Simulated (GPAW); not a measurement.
# Settings that the conductance of CO in line between two Ru chains needs

How do the numerical settings move the conductance of CO in line between two Ru chains?

Calculated with GPAW 26.7.0; GPAW LCAO, PAW setups; Landauer transmission from Green's functions with principal layers (ASE), zero bias.

## (1) The starting structure

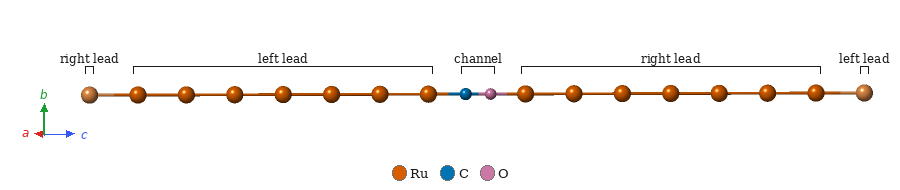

The cell as given, from the side, with the c axis across the page (ruthenium orange, carbon blue, oxygen pink). Some periodic images of atoms are drawn too.

The cell holds 16 atoms: 14 Ru, 1 C and 1 O. Its edges and angles: a = 9.000 Å, b = 9.000 Å, c = 33.767 Å, α = 90.0°, β = 90.0°, γ = 90.0°. Regions: left lead, 7 atoms (7 Ru); channel, 2 atoms (1 C and 1 O); right lead, 7 atoms (7 Ru). Vacuum lies along a and b. The structure is stacked along c, and the current runs across the ab planes.

## (2) The reference run

All settings start at ordinary values; they are then varied in turn, with meshes following the cell where its length changes.

run.py reads:

```python
import json
import numpy as np
from ase import Atoms
from ase.transport.calculators import TransportCalculator
from gpaw import GPAW, FermiDirac
from gpaw.lcao.tools import get_lcao_hamiltonian
from scipy.linalg import eigh

# The junction with lead layers at both ends, along the third cell vector
device = Atoms(
    ['Ru', 'Ru', 'Ru', 'Ru', 'Ru', 'Ru', 'Ru', 'C', 'O', 'Ru', 'Ru', 'Ru', 'Ru', 'Ru', 'Ru', 'Ru'],
    positions=[
        [4.50000, 4.50000, 1.12500],
        [4.50000, 4.50000, 3.37500],
        [4.50000, 4.50000, 5.62500],
        [4.50000, 4.50000, 7.87500],
        [4.50000, 4.50000, 10.12500],
        [4.50000, 4.50000, 12.37500],
        [4.50000, 4.50000, 14.62500],
        [4.50000, 4.50000, 16.35850],
        [4.50000, 4.50000, 17.51850],
        [4.50000, 4.50000, 19.14190],
        [4.50000, 4.50000, 21.39190],
        [4.50000, 4.50000, 23.64190],
        [4.50000, 4.50000, 25.89190],
        [4.50000, 4.50000, 28.14190],
        [4.50000, 4.50000, 30.39190],
        [4.50000, 4.50000, 32.64190]],
    cell=[[9.0, 0.0, 0.0], [0.0, 9.0, 0.0], [0.0, 0.0, 33.7669]],
    pbc=True)

# One principal layer of the lead: the first 5 atoms of the device
lead = Atoms(
    ['Ru', 'Ru', 'Ru', 'Ru', 'Ru'],
    positions=[
        [4.50000, 4.50000, 1.12500],
        [4.50000, 4.50000, 3.37500],
        [4.50000, 4.50000, 5.62500],
        [4.50000, 4.50000, 7.87500],
        [4.50000, 4.50000, 10.12500]],
    cell=[[9.0, 0.0, 0.0], [0.0, 9.0, 0.0], [0.0, 0.0, 11.25]],
    pbc=True)

settings = dict(mode='lcao', basis='dzp', xc='PBE', h=0.18,
                occupations=FermiDirac(0.1), maxiter=250,
                mixer=dict(beta=0.1, nmaxold=8, weight=100.0),
                convergence=dict(density=0.0001))
energies = np.arange(-2, 2 + 1e-9, 0.05)
eta = 0.0001
n1, n2 = 1, 1
# k and -k transmit alike, so half of the mesh across the current serves
mesh = [(i, j) for i in range(n1) for j in range(n2) if (i, j) <= (-i % n1, -j % n2)]
weights = np.array([1 if (i, j) == (-i % n1, -j % n2) else 2 for i, j in mesh]) / (n1 * n2)

# [... helper functions left out ...]
fermi_lead = ground_state(lead, (1, 1, 10), 'lead.txt')
fermi_device = ground_state(device, (1, 1, 3), 'device.txt')
# [... loop over the mesh left out, but for ...]
        # Shift the lead onto the potential of the device's first layer
        shift = ((H[:, 0, 0] - H0[:, 0, 0]) / S0[0, 0]).real.mean()
# [...]
kT = 8.617333e-5 * 300
bias = [0.1, 0.2, 0.5, 1.0, 1.5, 2.0]
# [... integrals and printing left out ...]
```

Command:

```sh
> OMP_NUM_THREADS=1 OPENBLAS_NUM_THREADS=2 python run.py
```

The log of the run:

```text
basis functions: device 432, principal layer 145
Fermi level: lead -3.4327 eV, device -3.4342 eV; lead shifted by -0.0114 eV
largest coupling past the next layer 2.00e-05 eV, largest misfit of the first layer 0.082 eV
  E-E_F (eV)   T (one spin)  [channel counts left out]
    -2.000    1.5657e+00
    -1.950    1.5779e+00
    -1.900    1.5909e+00
    -1.850    1.6043e+00
    -1.800    1.6180e+00
    -1.750    1.6314e+00
    -1.700    1.6444e+00
    -1.650    1.6566e+00
    -1.600    1.6678e+00
    -1.550    1.6781e+00
    -1.500    1.6873e+00
    -1.450    1.6955e+00
    -1.400    1.7026e+00
    -1.350    1.7089e+00
    -1.300    1.7143e+00
    -1.250    1.7185e+00
[...]
1.650    1.2847e+00
     1.700    1.2419e+00
     1.750    1.1971e+00
     1.800    1.1472e+00
     1.850    1.0894e+00
     1.900    1.0195e+00
     1.950    9.3051e-01
     2.000    8.0973e-01
conductance at 300 K: 1.8293 G0 a cell; thermopower 0.254 uV/K
current from the zero-bias T(E) at 0.1 V: 14.171 uA
current from the zero-bias T(E) at 0.2 V: 28.326 uA
current from the zero-bias T(E) at 0.5 V: 70.551 uA
current from the zero-bias T(E) at 1.0 V: 139.47 uA
current from the zero-bias T(E) at 1.5 V: 206.16 uA
current from the zero-bias T(E) at 2.0 V: 271.05 uA
```

The job ended after 4.9 min (2 threads of Intel Xeon 6975P-C (Granite Rapids), shared host; peak memory 2 GiB).

This run has no spin polarisation, although Ru can carry a moment.

Numbers from this step:

| Quantity | Value |
| --- | --- |
| conductance | 1.829 G₀ |
| largest coupling past the next principal layer | 2.00e-5 eV |
| largest misfit of the first principal layer | 0.08206 eV |
| shift that aligns the lead | -0.01145 eV |
| basis functions of the junction | 432 |
| basis functions of a principal layer | 145 |
| transmission at the Fermi level (one spin) | 1.830 |

One spin. The transmission, zone mean by energy, zero at the Fermi level:

| energy (eV) | transmission, zone mean |
| --- | --- |
| -2.0000 | 1.57 |
| -1.7500 | 1.63 |
| -1.5000 | 1.69 |
| -1.2500 | 1.72 |
| -1.0000 | 1.72 |
| -0.7500 | 1.74 |
| -0.5000 | 1.78 |
| -0.2500 | 1.82 |
| -0.1000 | 1.83 |
| 0.0000 | 1.83 |
| 0.2500 | 1.79 |
| 0.5000 | 1.72 |
| 0.7500 | 1.65 |
| 1.0000 | 1.59 |
| 1.2500 | 1.51 |
| 1.5000 | 1.39 |
| 1.7500 | 1.20 |
| 2.0000 | 0.810 |

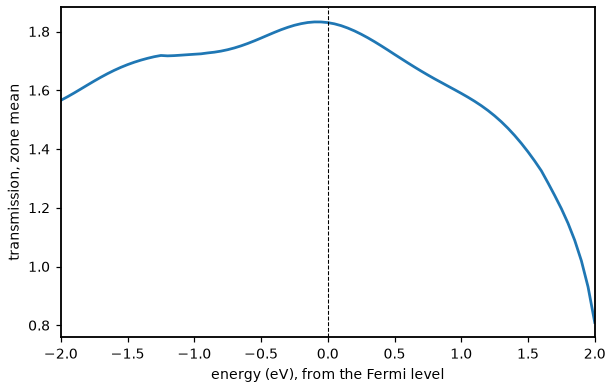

Transmission, zone mean, plotted against energy.

Not self-consistent under bias; the bias window is split evenly. The current through one cell, from the zero-bias transmission by bias:

| bias (V) | current through one cell, from the zero-bias transmission (μA) |
| --- | --- |
| 0.100 | 14.2 |
| 0.200 | 28.3 |
| 0.500 | 70.6 |
| 1.000 | 139 |
| 1.500 | 206 |
| 2.000 | 271 |

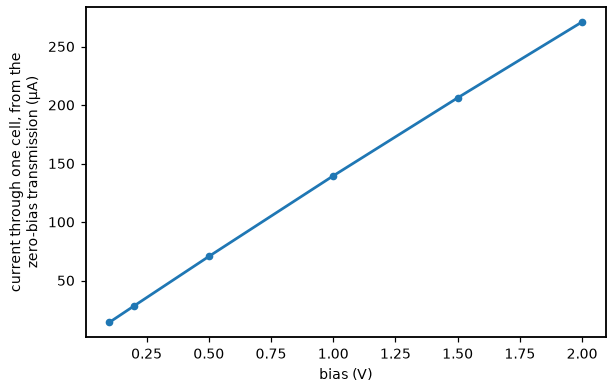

Current through one cell, from the zero-bias transmission, plotted against bias.

Couplings past the next layer reach 2.0e-5 eV, small enough to drop; the matrix elements of the cell's first layer differ from the bulk lead's by up to 0.082 eV. That layer keeps its own values in the calculation, and only beyond it is the lead taken as perfect. The Fermi levels of lead and junction count from different zeros of potential, one for each periodic cell; with both set to zero, the small remaining shift is what aligns them. By hand: G = 1.829 × 77.48 μS = 142 μS, a resistance of 7.06 kΩ; at 0.1 V a linear junction would pass 14.2 μA, and the integral over the bias window gives 14.2 μA.

## (3) Varying the energy step: de = 0.2

The thermal integrals interpolate T(E), so the step must resolve what lies within a few kT of the Fermi level.

run.py: that of step 2 with these lines changed.

```diff
@@ -47,3 +47,3 @@
                 convergence=dict(density=0.0001))
-energies = np.arange(-2, 2 + 1e-9, 0.05)
+energies = np.arange(-2, 2 + 1e-9, 0.2)
 eta = 0.0001
```

The log of the run:

```text
basis functions: device 432, principal layer 145
Fermi level: lead -3.4327 eV, device -3.4342 eV; lead shifted by -0.0114 eV
largest coupling past the next layer 2.00e-05 eV, largest misfit of the first layer 0.082 eV
  E-E_F (eV)   T (one spin)  [channel counts left out]
    -2.000    1.5657e+00
    -1.800    1.6180e+00
    -1.600    1.6678e+00
    -1.400    1.7026e+00
    -1.200    1.7172e+00
    -1.000    1.7226e+00
    -0.800    1.7333e+00
    -0.600    1.7593e+00
    -0.400    1.7970e+00
    -0.200    1.8267e+00
    -0.000    1.8304e+00
     0.200    1.8021e+00
     0.400    1.7515e+00
     0.600    1.6932e+00
     0.800    1.6390e+00
     1.000    1.5895e+00
     1.200    1.5312e+00
     1.400    1.4462e+00
     1.600    1.3259e+00
     1.800    1.1472e+00
     2.000    8.0973e-01
conductance at 300 K: 1.8275 G0 a cell; thermopower 0.248 uV/K
current from the zero-bias T(E) at 0.1 V: 14.155 uA
current from the zero-bias T(E) at 0.2 V: 28.288 uA
current from the zero-bias T(E) at 0.5 V: 70.465 uA
current from the zero-bias T(E) at 1.0 V: 139.35 uA
current from the zero-bias T(E) at 1.5 V: 206.07 uA
current from the zero-bias T(E) at 2.0 V: 270.96 uA
```

Wall time 4.7 min (2 threads); peak memory 2 GiB.

This step gave:

- conductance: 1.827 G₀

One spin. The transmission, zone mean by energy, zero at the Fermi level:

| energy (eV) | transmission, zone mean |
| --- | --- |
| -2.00 | 1.57 |
| -1.80 | 1.62 |
| -1.60 | 1.67 |
| -1.40 | 1.70 |
| -1.20 | 1.72 |
| -1.00 | 1.72 |
| -0.80 | 1.73 |
| -0.60 | 1.76 |
| -0.40 | 1.80 |
| -0.20 | 1.83 |
| 0.00 | 1.83 |
| 0.20 | 1.80 |
| 0.40 | 1.75 |
| 0.60 | 1.69 |
| 0.80 | 1.64 |
| 1.00 | 1.59 |
| 1.20 | 1.53 |
| 1.40 | 1.45 |
| 1.60 | 1.33 |
| 1.80 | 1.15 |
| 2.00 | 0.810 |

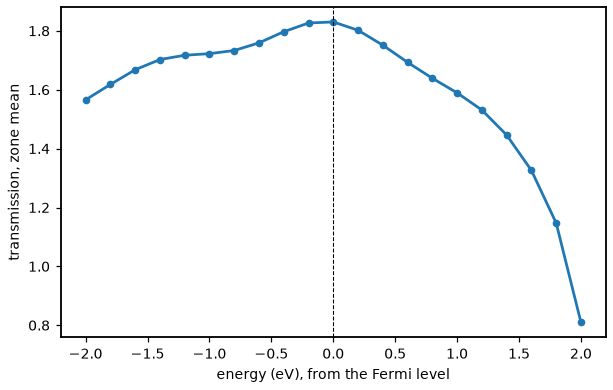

Transmission, zone mean against energy.

Not self-consistent under bias; the bias window is split evenly. Table of current through one cell, from the zero-bias transmission by bias:

| bias (V) | current through one cell, from the zero-bias transmission (μA) |
| --- | --- |
| 0.100 | 14.2 |
| 0.200 | 28.3 |
| 0.500 | 70.5 |
| 1.000 | 139 |
| 1.500 | 206 |
| 2.000 | 271 |

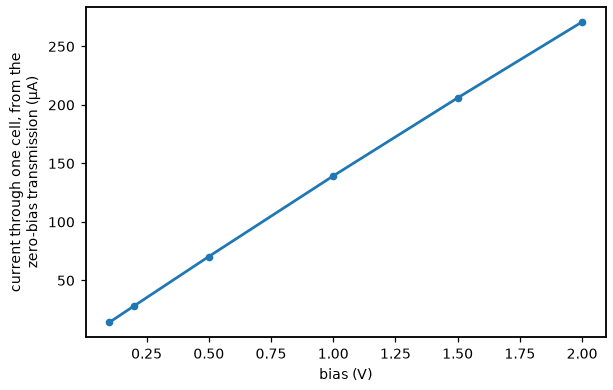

Current through one cell, from the zero-bias transmission against bias.

The conductance equals that of the base run to 0.2 %.

## (4) Varying the energy step: de = 0.1

run.py: that of step 3 with these lines changed.

```diff
@@ -47,3 +47,3 @@
                 convergence=dict(density=0.0001))
-energies = np.arange(-2, 2 + 1e-9, 0.2)
+energies = np.arange(-2, 2 + 1e-9, 0.1)
 eta = 0.0001
```

The log of the run:

```text
basis functions: device 432, principal layer 145
Fermi level: lead -3.4327 eV, device -3.4342 eV; lead shifted by -0.0114 eV
largest coupling past the next layer 2.00e-05 eV, largest misfit of the first layer 0.082 eV
  E-E_F (eV)   T (one spin)  [channel counts left out]
    -2.000    1.5657e+00
    -1.900    1.5909e+00
    -1.800    1.6180e+00
    -1.700    1.6444e+00
    -1.600    1.6678e+00
    -1.500    1.6873e+00
    -1.400    1.7026e+00
    -1.300    1.7143e+00
    -1.200    1.7172e+00
    -1.100    1.7195e+00
    -1.000    1.7226e+00
    -0.900    1.7271e+00
    -0.800    1.7333e+00
    -0.700    1.7441e+00
    -0.600    1.7593e+00
    -0.500    1.7777e+00
[...]
1.300    1.4929e+00
     1.400    1.4462e+00
     1.500    1.3905e+00
     1.600    1.3259e+00
     1.700    1.2419e+00
     1.800    1.1472e+00
     1.900    1.0195e+00
     2.000    8.0973e-01
conductance at 300 K: 1.8288 G0 a cell; thermopower 0.253 uV/K
current from the zero-bias T(E) at 0.1 V: 14.167 uA
current from the zero-bias T(E) at 0.2 V: 28.318 uA
current from the zero-bias T(E) at 0.5 V: 70.533 uA
current from the zero-bias T(E) at 1.0 V: 139.45 uA
current from the zero-bias T(E) at 1.5 V: 206.14 uA
current from the zero-bias T(E) at 2.0 V: 271.03 uA
```

Run time: 4.6 min. Hardware: 2 threads; peak memory 2 GiB.

Numbers from this step:

```yaml
conductance: 1.829 G₀
```

One spin. Transmission, zone mean against energy, zero at the Fermi level:

| energy (eV) | transmission, zone mean |
| --- | --- |
| -2.00 | 1.57 |
| -1.70 | 1.64 |
| -1.40 | 1.70 |
| -1.10 | 1.72 |
| -0.80 | 1.73 |
| -0.50 | 1.78 |
| -0.20 | 1.83 |
| -0.10 | 1.83 |
| 0.00 | 1.83 |
| 0.20 | 1.80 |
| 0.50 | 1.72 |
| 0.80 | 1.64 |
| 1.10 | 1.56 |
| 1.40 | 1.45 |
| 1.70 | 1.24 |
| 2.00 | 0.810 |

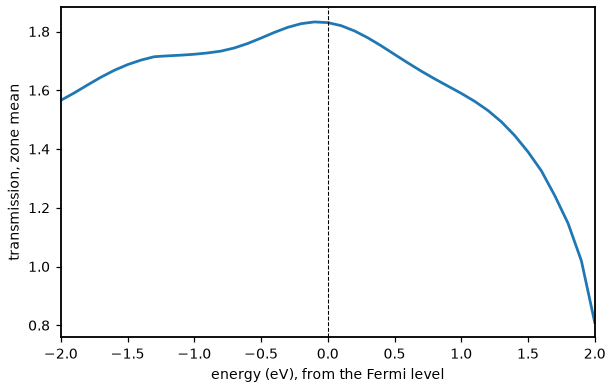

Transmission, zone mean, plotted against energy.

Not self-consistent under bias; the bias window is split evenly. Table of current through one cell, from the zero-bias transmission by bias:

| bias (V) | current through one cell, from the zero-bias transmission (μA) |
| --- | --- |
| 0.100 | 14.2 |
| 0.200 | 28.3 |
| 0.500 | 70.5 |
| 1.000 | 139 |
| 1.500 | 206 |
| 2.000 | 271 |

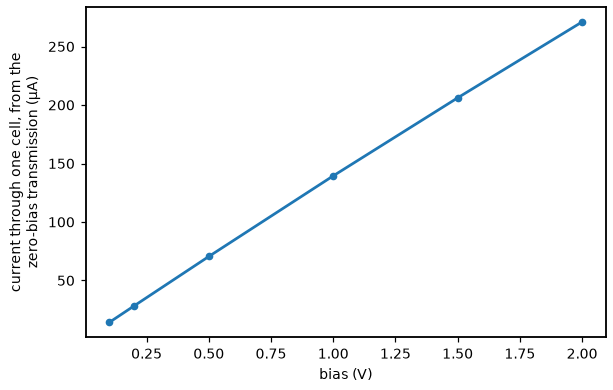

Current through one cell, from the zero-bias transmission, plotted against bias.

The conductance equals that of the base run to 0.2 %.

## (5) Energy step: de = 0.025

run.py: that of step 4 with these lines changed.

```diff
@@ -47,3 +47,3 @@
                 convergence=dict(density=0.0001))
-energies = np.arange(-2, 2 + 1e-9, 0.1)
+energies = np.arange(-2, 2 + 1e-9, 0.025)
 eta = 0.0001
```

The log of the run:

```text
basis functions: device 432, principal layer 145
Fermi level: lead -3.4327 eV, device -3.4342 eV; lead shifted by -0.0114 eV
largest coupling past the next layer 2.00e-05 eV, largest misfit of the first layer 0.082 eV
  E-E_F (eV)   T (one spin)  [channel counts left out]
    -2.000    1.5657e+00
    -1.975    1.5717e+00
    -1.950    1.5779e+00
[...]
1.975    8.7525e-01
     2.000    8.0973e-01
conductance at 300 K: 1.8294 G0 a cell; thermopower 0.2542 uV/K
current from the zero-bias T(E) at 0.1 V: 14.172 uA
current from the zero-bias T(E) at 0.2 V: 28.328 uA
current from the zero-bias T(E) at 0.5 V: 70.555 uA
current from the zero-bias T(E) at 1.0 V: 139.48 uA
current from the zero-bias T(E) at 1.5 V: 206.17 uA
current from the zero-bias T(E) at 2.0 V: 271.05 uA
```

Elapsed: 4.9 min, on 2 threads; peak memory 2 GiB.

One spin. Transmission, zone mean against energy, zero at the Fermi level:

| energy (eV) | transmission, zone mean |
| --- | --- |
| -2.0000 | 1.57 |
| -1.7500 | 1.63 |
| -1.5000 | 1.69 |
| -1.2500 | 1.72 |
| -1.0000 | 1.72 |
| -0.7500 | 1.74 |
| -0.5000 | 1.78 |
| -0.2500 | 1.82 |
| -0.0750 | 1.83 |
| 0.0000 | 1.83 |
| 0.2500 | 1.79 |
| 0.5000 | 1.72 |
| 0.7500 | 1.65 |
| 1.0000 | 1.59 |
| 1.2500 | 1.51 |
| 1.5000 | 1.39 |
| 1.7500 | 1.20 |
| 2.0000 | 0.810 |

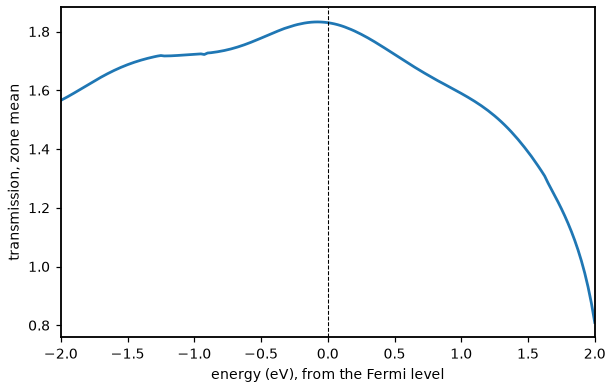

Transmission, zone mean against energy.

The conductance equals that of the base run to 0.2 %.

## (6) Varying the energy step: de = 0.0125

run.py: that of step 5 with these lines changed.

```diff
@@ -47,3 +47,3 @@
                 convergence=dict(density=0.0001))
-energies = np.arange(-2, 2 + 1e-9, 0.025)
+energies = np.arange(-2, 2 + 1e-9, 0.0125)
 eta = 0.0001
```

The log of the run:

```text
basis functions: device 432, principal layer 145
Fermi level: lead -3.4327 eV, device -3.4342 eV; lead shifted by -0.0114 eV
largest coupling past the next layer 2.00e-05 eV, largest misfit of the first layer 0.082 eV
  E-E_F (eV)   T (one spin)  [channel counts left out]
    -2.000    1.5657e+00
    -1.988    1.5686e+00
    -1.975    1.5717e+00
[...]
1.987    8.4396e-01
     2.000    8.0973e-01
conductance at 300 K: 1.8295 G0 a cell; thermopower 0.2542 uV/K
current from the zero-bias T(E) at 0.1 V: 14.172 uA
current from the zero-bias T(E) at 0.2 V: 28.329 uA
current from the zero-bias T(E) at 0.5 V: 70.556 uA
current from the zero-bias T(E) at 1.0 V: 139.48 uA
current from the zero-bias T(E) at 1.5 V: 206.17 uA
current from the zero-bias T(E) at 2.0 V: 271.05 uA
```

Elapsed: 5.4 min, on 2 threads; peak memory 2 GiB.

One spin. Table of transmission, zone mean by energy, zero at the Fermi level:

(Unchanged from step 5.)

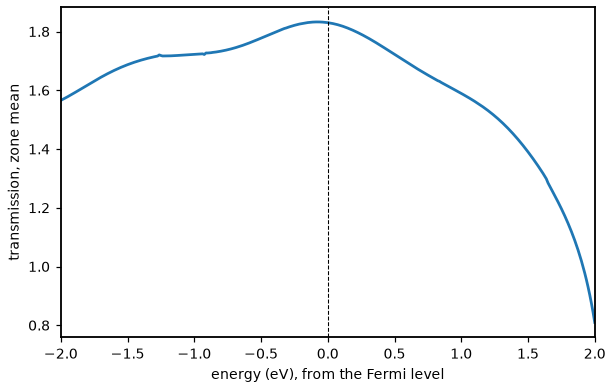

Transmission, zone mean against energy.

The conductance equals that of the base run to 0.2 %.

## (7) Convergence in the energy step

The runs and the base run on one axis.

This step: convergence of the conductance (GPAW 26.7.0).

The conductance stays at 1.83 G₀ for energy step from 0.0125 to 0.2 eV.

(Continued in part 2 of 4.)

[Logs are printed without paths, hosts, clocks, repeated set-up lines and the standing remarks that a program may print on its own settings, such as how far it seeks lower states.]

[Hosts, paths, dates, database ids (printed as entryN), source tags and the programs' standing remarks are cut or masked in the printed files.]
